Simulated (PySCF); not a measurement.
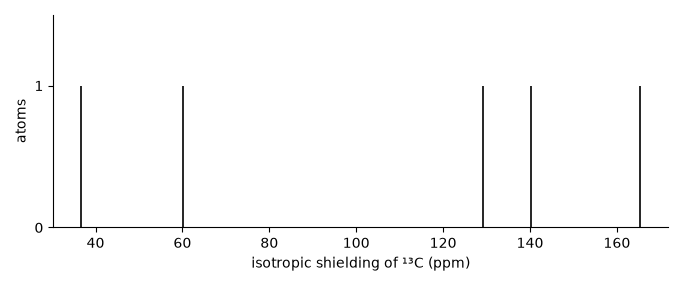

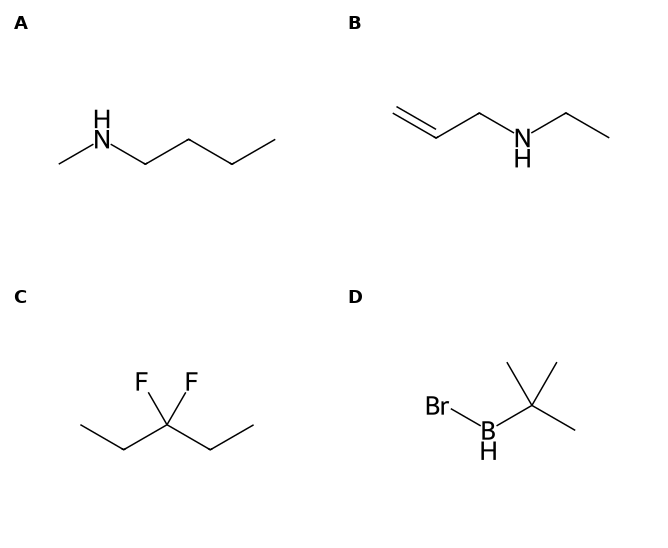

The sticks are computed shieldings of one of the molecules, for one fixed geometry (PBE0-D3(BJ)/def2-SVP) with near-equal lines merged to their mean. Low shielding means a high chemical shift. Method: GIAO BHandHLYP/pcSseg-1 NMR shielding, non-relativistic, gas phase (PySCF 2.14.0).

Question: Match the spectrum to a structure.

Answer: B, `C=CCNCC`. Its 5 C atoms give lines at 36.7, 60.2, 129.1, 140.1, 165.4 ppm.

Cost: 4 timed runs behind this (BHandHLYP/pcSseg-1 NMR shielding; inputs of 16 to 19 atoms) needed 13 to 36 s of wall time each, on one thread (processor not recorded).
